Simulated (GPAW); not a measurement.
# Energy mapping worked by hand: free-standing square Ni monolayer, spacing 2.976 A

Aim: get Heisenberg couplings of free-standing square Ni monolayer, spacing 2.976 A from the energies of collinear orders, with pencil and paper, and test them on an order left out of the fit.

Method: PBE; plane waves with GPAW's PAW setups, scalar-relativistic, in GPAW 26.7.0.

### 1. The structure

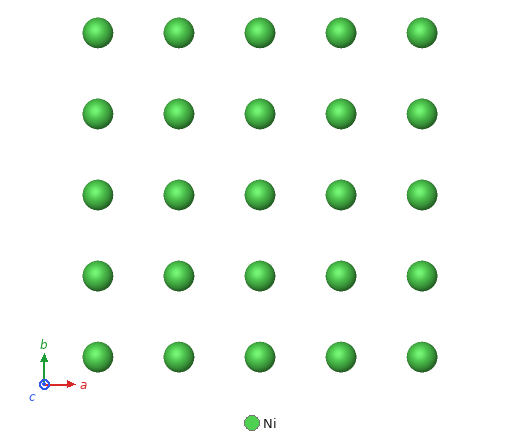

Start, viewed from above; nickel green. 4×4×1 cells are drawn. Some periodic images of atoms are drawn too.

The cell holds 1 atom: 1 Ni. Cell: a = 2.976 Å, b = 2.976 Å, c = 14.000 Å, α = 90.0°, β = 90.0°, γ = 90.0°. model lattice. Vacuum lies along c.

### 2. The parallel order

All energies count from this run.

The input, order1.py:

```python
import json
import numpy as np
from ase import Atoms
from ase.parallel import paropen, parprint
from gpaw import GPAW

atoms = Atoms(['Ni'],
    cell=[[2.976, 0.0, 0.0],
         [0.0, 2.976, 0.0],
         [0.0, 0.0, 14.0]],
    scaled_positions=[[0.0, 0.0, 0.5]],
    pbc=True,
    magmoms=[1.0])
atoms.calc = GPAW(mode={'name': 'pw', 'ecut': 550},
    xc='PBE',
    kpts={'size': (10, 10, 1), 'gamma': True},
    occupations={'name': 'fermi-dirac', 'width': 0.1},
    convergence={'density': 1e-05, 'energy': 1e-05},
    maxiter=200,
    txt='order1.txt')
e = atoms.get_potential_energy(force_consistent=True)
res = {'free_energy': e, 'energy_sigma0': atoms.get_potential_energy(), 'fermi_energy': atoms.calc.get_fermi_level()}
res['moments'] = atoms.get_magnetic_moments().tolist()
res['total'] = atoms.get_magnetic_moment()
parprint('site moments (muB):', np.round(res['moments'], 3))
parprint(f"total moment: {res['total']:.3f} muB")
parprint(f'free energy: {e:.6f} eV')
atoms.calc.write('order1.gpw')
n = atoms.calc.get_pseudo_density()
up, down = (atoms.calc.get_pseudo_density(spin=i) for i in (0, 1))
np.savez('grids.npz', density=n, spin=up - down)
with paropen('results.json', 'w') as f:
    json.dump(res, f)
```

Launch:

```bash
OMP_NUM_THREADS=1 python3 order1.py > order1.log
```

Output:

```text
site moments (muB): [1.017]
total moment: 0.998 muB
free energy: -4.438754 eV

--- order1.txt ---
Input parameters:
  mode=PW(ecut=550),
  convergence={'density': 1e-05, 'energy': 1e-05},
  kpts=MonkhorstPack(size=(10, 10, 1), gamma=True),
  maxiter=200,
  occupations=Occupations(name='fermi-dirac', width=0.1),
  xc=XC(name='PBE')

Diagonalizing LCAO Hamiltonian
Converting LCAO to pw mode
   .------.
  /|      |
[...]
|          3 |        -6.927 |     1.000 |        -6.824 |     1.000 |
|          4 |        -5.460 |     1.000 |        -4.705 |     1.000 |
[...]
|          8 |        -4.550 |     1.000 |        -3.366 |     0.113 |
|          9 |        -1.728 |     0.000 |        -1.704 |     0.000 |
|         10 |         0.923 |     0.000 |         0.904 |     0.000 |
|         11 |         2.103 |     0.000 |         2.065 |     0.000 |

No gap
No difference between direct/indirect transitions


[key lines of the parts left out:]
Free energy:      -4.438754
Converged in 26 steps
dipole moment: (-5.911353, -5.911353, 0.000003)  # |e|*Ang
Fermi level: -3.572
```

Run time: 60 s. Hardware: 1 MPI rank of Arm Neoverse V2, shared host; peak memory 0.23 GiB.

Spin moment in the augmentation sphere by atom:

| atom | spin moment in the augmentation sphere (μB) |
| --- | --- |
| Ni1 | 1.02 |

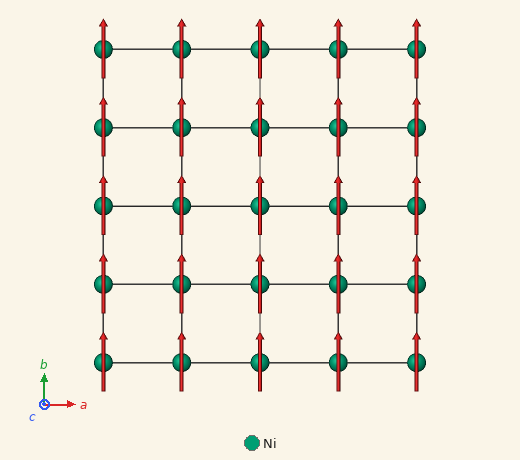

Spin moment in the augmentation sphere as arrows, the longest 1.02 μB. Up and down stand for the sign. Arrows give size and sign along the axis of quantisation, drawn up and down the page. 4×4×1 cells are drawn. Some periodic images of atoms are drawn too.

Numbers from this step:

```
magnetization : 0.9980 μB
final state   : ferromagnetic
```

After 26 cycles the largest moment stands at 1.02 μB.

### 3. The orders used for the fit

The other orders were run with the same settings, on meshes that hold the same points. Free energies (smearing 0.1 eV, its entropy term included) are divided by the number of Ni atoms; q is in fractions of the reciprocal vectors of the first run's cell.

| order | atoms | mesh | free energy (eV) | eV per Ni | largest moment (μB) |
| --- | --- | --- | --- | --- | --- |
| F + | 1 | 10×10×1 | -4.4388 | -4.4388 | 1.02 |
| AF q=(1/2,1/2,0) +- | 2 | 5×10×1 | -8.8010 | -4.4005 | 0.97 |

### 4. Counting neighbours

With E = −Σ J e_i·e_j over ordered pairs of unit vectors, turning a neighbour from parallel to opposed costs 2J a Ni atom. So an order lies 2 Σ n J over the parallel one, n being the opposed neighbours in each shell.

| shell | distance (Å) | neighbours | opposed in AF q=(1/2,1/2,0) +- | opposed in AF q=(0,1/2,0) +- |
| --- | --- | --- | --- | --- |
| J1 | 2.98 | 4 | 4 | 2 |
| J2 | 4.21 | 4 | 0 | 4 |

Only J1 is kept.

### 5. Solving

```
2 × 4 × J1 = +38.28 meV    (AF q=(1/2,1/2,0) +-)
J1 = +4.78 meV
```

### 6. The test

The couplings now give the orders that were left out:

```
2 × 2 × (+4.78) = +19.12 meV    (AF q=(0,1/2,0) +-)
```

The runs themselves:

| order | atoms | mesh | free energy (eV) | eV per Ni | largest moment (μB) | over the parallel order (meV) | foretold (meV) |
| --- | --- | --- | --- | --- | --- | --- | --- |
| AF q=(0,1/2,0) +- | 2 | 10×5×1 | -8.8519 | -4.4259 | 1.03 | +12.81 | +19.12 |

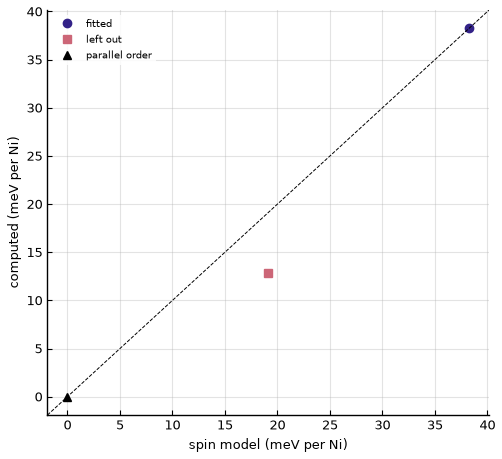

Computed energies of the orders against the model; the dashed line marks agreement.

### 7. One more shell

The miss asks for the next shell, which takes one more order into the fit and leaves none for a test.

```
2 × 4 × J1 = +38.28 meV    (AF q=(1/2,1/2,0) +-)
2 × 2 × J1 + 2 × 4 × J2 = +12.81 meV    (AF q=(0,1/2,0) +-)
J1 = +4.78 meV
J2 = -0.79 meV
```

### 8. Results

* J1 (Ni–Ni at 2.98 Å): 4.78 meV
* largest miss on the orders left out: 6.3 meV
* J1 with 2 shells: 4.78 meV
* J2 with 2 shells: -0.79 meV

In words: The model misses the order left out by 6.3 meV, 16 % of the span of the orders, so it fails: these couplings alone don't describe the crystal. With the next shell added the couplings are J1 = +4.78 and J2 = -0.79 meV, untested. The first dropped shell that the test feels is J2 at 4.21 Å. The site moments spread by 5.6 % over the orders. In a metal couplings reach far, and the mesh was not tested. The couplings are effective ones: further shells with opposed neighbours are folded into them or show in the miss. No mean-field temperature is given: it needs a model that holds, an unfrustrated order and couplings in all three dimensions.

[Logs and program files are shortened in this print: banners, set-up blocks, solver, clock and traceback lines can be left out without a mark of their own.]

[Logs are printed without paths, hosts, clocks, repeated set-up lines and the standing remarks that a program may print on its own settings, such as how far it seeks lower states.]

[Hosts, paths, dates, database ids (printed as entryN), source tags and the programs' standing remarks are cut or masked in the printed files.]

[Where a cell is said to come from a database of computed structures, the database is the Materials Project.]
